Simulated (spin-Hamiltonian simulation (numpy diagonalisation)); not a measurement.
# EPR of a spin-3/2 vacancy as the crystal turns

Each point is a computed resonance of a vacancy with spin 3/2 at 9.5 GHz for one direction of the field in the zy plane; larger points absorb more strongly. Spin S = 3/2; g = 2.0040; D = −10.1 MHz; A⊥(¹³C) = 33.7 MHz and A∥(¹³C) = 83.4 MHz.

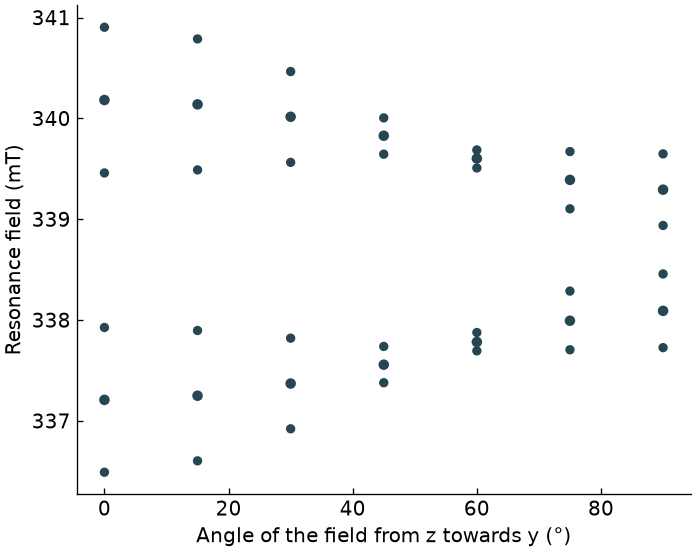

A spin of 3/2 has three allowed transitions in a strong field; where the zero-field splitting mixes the levels, further weak ones appear. With the field along z the lines run from 336.5 to 340.9 mT.
